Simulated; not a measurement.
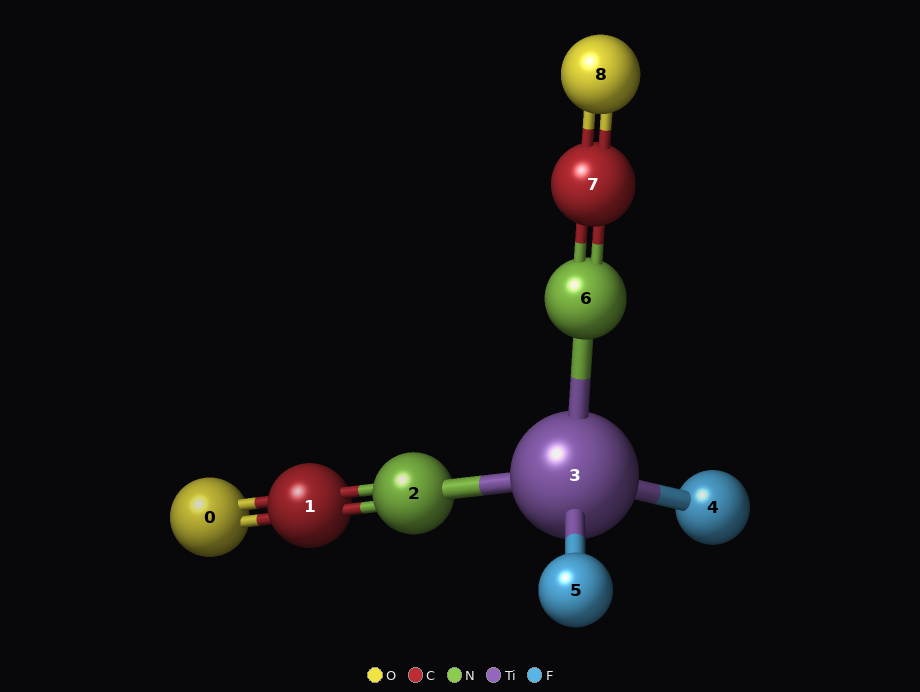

Starting geometry of the run. Atoms are numbered from 0, in the order of the input.

Input file:

```yaml
crystal:
  periodic: [false, false, false]
  atoms:
    - {symbol: O, position_ang: [3.652345, -0.861913, -0.298401]}
    - {symbol: C, position_ang: [2.581759, -0.420900, -0.361717]}
    - {symbol: N, position_ang: [1.469323, 0.036530, -0.426770]}
    - {symbol: Ti, position_ang: [-0.249772, 0.748906, -0.534467]}
    - {symbol: F, position_ang: [-0.814656, 0.669801, -2.180517]}
    - {symbol: F, position_ang: [-0.230102, 2.409328, -0.007707]}
    - {symbol: N, position_ang: [-1.380895, -0.244290, 0.564848]}
    - {symbol: C, position_ang: [-2.116177, -0.883826, 1.272903]}
    - {symbol: O, position_ang: [-2.823227, -1.500037, 1.954826]}
basis:
  gaussian: {orbitals: def2-SVP}
magnetization: {spin_polarized: true, initial_magnetization: 0}
hamiltonian: {xc: {name: PBE}, dispersion: d3bjatm}
md: {timestep: 2 fs, n_steps: 20, ensemble: nvt_langevin, temperature: 500, initial_velocities: maxwell_boltzmann, friction: 0.01, seed: 704}
```

Command:

```sh
dft run in.yaml --threads 2 --pin off --events-out ev --progress --plain --max-ram 32768MiB --backend cpu
```

Output (its end):

```
mean field -37669.31084144 eV, -1384.3216402470 hartree, gradient 1.9e-5 eV, S^2 0.000000; 0 other end points of the search recorded, 0 dependent functions left out
the calculation of the forces begins
reference -37669.31093848 eV, -1384.3216438130 hartree; 41, 41 occupied and 102, 102 virtual orbitals, 1622 factors
md step    17: t =    34.00 fs  T =   305.9 K  F+E_penalty+E_count = -37669.52430878 eV  E_kin = 0.355861 eV  (36 SCF iters)
these checks for a lower state are left out or cut short: starts, cluster_reference, orbital_swaps, neighbouring_geometries, increment
1622 factors; their error is unknown
mean field -37669.28076027 eV, -1384.3205347845 hartree, gradient 2.0e-5 eV, S^2 0.000000; 0 other end points of the search recorded, 0 dependent functions left out
the calculation of the forces begins
reference -37669.28085735 eV, -1384.3205383521 hartree; 41, 41 occupied and 102, 102 virtual orbitals, 1622 factors
md step    18: t =    36.00 fs  T =   260.8 K  F+E_penalty+E_count = -37669.49425379 eV  E_kin = 0.303436 eV  (36 SCF iters)
these checks for a lower state are left out or cut short: starts, cluster_reference, orbital_swaps, neighbouring_geometries, increment
1622 factors; their error is unknown
mean field -37669.25501105 eV, -1384.3195885179 hartree, gradient 2.3e-5 eV, S^2 0.000000; 0 other end points of the search recorded, 0 dependent functions left out
the calculation of the forces begins
reference -37669.25510818 eV, -1384.3195920876 hartree; 41, 41 occupied and 102, 102 virtual orbitals, 1622 factors
md step    19: t =    38.00 fs  T =   238.9 K  F+E_penalty+E_count = -37669.46850198 eV  E_kin = 0.277880 eV  (37 SCF iters)
these checks for a lower state are left out or cut short: starts, cluster_reference, orbital_swaps, neighbouring_geometries, increment
1622 factors; their error is unknown
mean field -37669.24979631 eV, -1384.3193968798 hartree, gradient 1.7e-5 eV, S^2 0.000000; 0 other end points of the search recorded, 0 dependent functions left out
the calculation of the forces begins
reference -37669.24989346 eV, -1384.3194004502 hartree; 41, 41 occupied and 102, 102 virtual orbitals, 1622 factors
1622 factors; their error is unknown
mean field -37669.24979631 eV, -1384.3193968798 hartree, gradient 1.7e-5 eV, S^2 0.000000; 1 other end points of the search recorded, 0 dependent functions left out
the calculation of the forces begins
reference -37669.24989346 eV, -1384.3194004502 hartree; 41, 41 occupied and 102, 102 virtual orbitals, 1622 factors
md step    20: t =    40.00 fs  T =   208.6 K  F+E_penalty+E_count = -37669.46328082 eV  E_kin = 0.242681 eV  (28 SCF iters)
Total energy: -37669.46337798 eV, -1384.3272458614 hartree
Atom 0 at     3.711575    -0.967392    -0.441059 Å, force    -2.314327     1.080533     0.085007 eV/Å
Atom 1 at     2.588109    -0.522500    -0.448469 Å, force     3.497261    -1.672001    -0.123976 eV/Å
Atom 2 at     1.441369    -0.146279    -0.484508 Å, force    -1.020735     0.684091    -0.281717 eV/Å
Atom 3 at    -0.202420     0.744526    -0.592689 Å, force    -1.184846    -1.154202     0.635240 eV/Å
Atom 4 at    -1.032063     0.703731    -2.151633 Å, force     0.466984     0.013233     0.436428 eV/Å
Atom 5 at     0.001869     2.389693    -0.078965 Å, force    -0.018571     0.189491     0.051174 eV/Å
Atom 6 at    -1.244097    -0.306299     0.674551 Å, force    -1.149419     0.539481    -0.260857 eV/Å
Atom 7 at    -2.182220    -0.830070     1.301705 Å, force     1.287753    -1.043465     0.803199 eV/Å
Atom 8 at    -2.863722    -1.499143     2.030184 Å, force     0.435901     1.362840    -1.344498 eV/Å
Dipole moment:    -0.003737     0.187813    -0.134968 e Å
```

The calculation finished and met its thresholds.

Timing: the calculation behind this (9 atoms in its input) needed 88 s (wall time) on 2 threads of AMD EPYC 7R13. The host was shared, so the time is rough. The program was a development build.
